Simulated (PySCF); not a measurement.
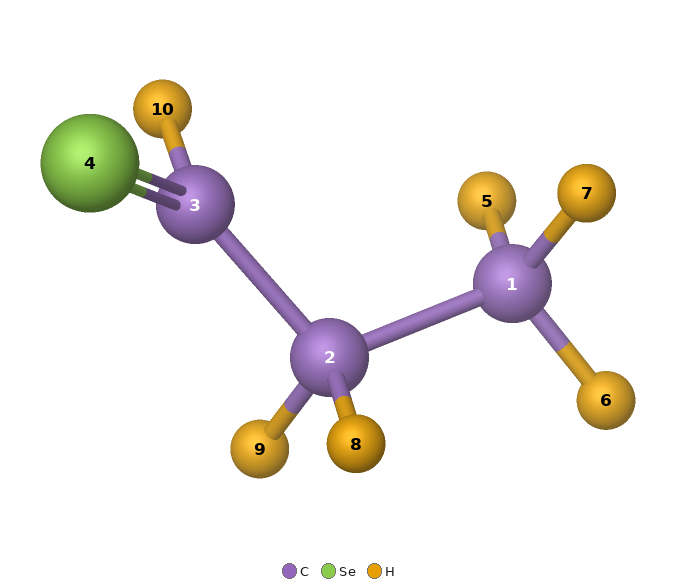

Atoms carry their numbers in the input. Computed geometry: PBE0-D3(BJ)/def2-SVP optimisation. No frequency run is at hand to confirm it as a minimum.

Give these bond angles: C2–C1–H5, C2–C1–H6, C2–C1–H7, C1–C2–C3, C1–C2–H8, C1–C2–H9, C3–C2–H8, C3–C2–H9, C2–C3–Se4, C2–C3–H10, Se4–C3–H10.

```
     angle  degrees
  C2–C1–H5    111.6
  C2–C1–H6    110.6
  C2–C1–H7    110.9
  C1–C2–C3    112.6
  C1–C2–H8    111.3
  C1–C2–H9    108.8
  C3–C2–H8    109.8
  C3–C2–H9    107.1
 C2–C3–Se4    126.7
 C2–C3–H10    114.8
Se4–C3–H10    118.5
```

Time and hardware: the PBE0-D3(BJ)/def2-SVP geometry optimisation behind this took 17 s of wall time on one thread of Arm Neoverse V2. Shared host.
